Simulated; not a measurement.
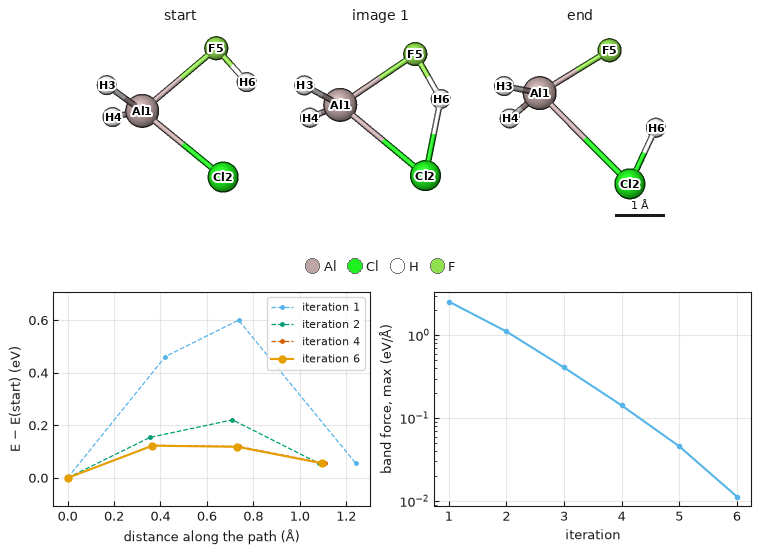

A nudged-elastic-band calculation for AlH$_{3}$ClF. Images are numbered from 0 (start) to 3 (end). The plot follows the band through its iterations. A ball-and-stick model, seen at a tilt.

Computed with an electronic-structure code, RKS B3LYP/def2-SVP.

The input:
```yaml
crystal:
  periodic: [false, false, false]
  atoms:
    - { symbol: Al, position_ang: [0.008591, -0.064468, 0.077262] }
    - { symbol: Cl, position_ang: [0.00526, 0.260315, 2.261434] }
    - { symbol: H, position_ang: [1.407062, 0.149419, -0.612737] }
    - { symbol: H, position_ang: [-1.40229, 0.071312, -0.606524] }
    - { symbol: F, position_ang: [0.058098, -2.00073, 0.682855] }
    - { symbol: H, position_ang: [0.06858, -1.712048, 1.608508] }
basis:
  gaussian: { orbitals: def2-SVP }
hamiltonian:
  xc: b3lyp
neb:
  order_check: false
  images: 2
  f_tol: 0.03
  max_iterations: 60
  climbing: false
  final_atoms:
    - { symbol: Al, position_ang: [0.0167647, -0.37565377, -0.22870802] }
    - { symbol: Cl, position_ang: [0.01686935, -0.03227419, 2.45836312] }
    - { symbol: H, position_ang: [1.40706139, 0.23759374, -0.64524393] }
    - { symbol: H, position_ang: [-1.40861396, 0.16069715, -0.63252215] }
    - { symbol: F, position_ang: [0.06326277, -1.98678287, 0.33204332] }
    - { symbol: H, position_ang: [0.04995675, -1.29978007, 2.12686566] }
  initial_path:
    images:
      - { positions_ang: [[0.008591, -0.064468, 0.077262], [0.00526, 0.260315, 2.261434], [1.407062, 0.149419, -0.612737], [-1.40229, 0.071312, -0.606524], [0.058098, -2.00073, 0.682855], [0.06858, -1.712048, 1.608508]] }
      - { positions_ang: [[0.00083122, -0.01496727, 0.03226073], [0.00101831, 0.06306707, 2.48005195], [1.36725215, 0.06977387, -0.71826227], [-1.37051085, 0.03512384, -0.71498371], [0.07911414, -1.92499904, 0.63024926], [0.06759604, -1.52419848, 1.70148204]] }
      - { positions_ang: [[0.00355579, -0.11869586, -0.06972928], [0.00488809, -0.03446266, 2.54569499], [1.36725194, 0.09916546, -0.72909791], [-1.37261884, 0.06491889, -0.72364976], [0.08083573, -1.92034999, 0.51331203], [0.06138829, -1.38677584, 1.87426793]] }
      - { positions_ang: [[0.0167647, -0.37565377, -0.22870802], [0.01686935, -0.03227419, 2.45836312], [1.40706139, 0.23759374, -0.64524393], [-1.40861396, 0.16069715, -0.63252215], [0.06326277, -1.98678287, 0.33204332], [0.04995675, -1.29978007, 2.12686566]] }
```

Launched with:
```bash
dft run input.yaml --threads 1 --pin off --max-ram 2048MiB --backend cpu --events-out ev --progress --plain --runs-dir out
```

**Did the band converge, and can the barrier be trusted?**

The run is converged, with reservations. The band converged in 6 iterations. The largest component of the band force went from 2.5 to 0.011 eV/Å. No image climbed, so unless symmetry puts the highest image on the saddle point, the true maximum along this path can be higher. So few images resolve the path coarsely. The first iteration put the highest image at 0.600 eV. The energy climbs by 0.123 eV to image 1 and then falls by 0.067 eV, so the end point sits at +0.056 eV.

The run took 46 s on 1 thread of Arm Neoverse N1 (shared host), peak memory 0.12 GiB.
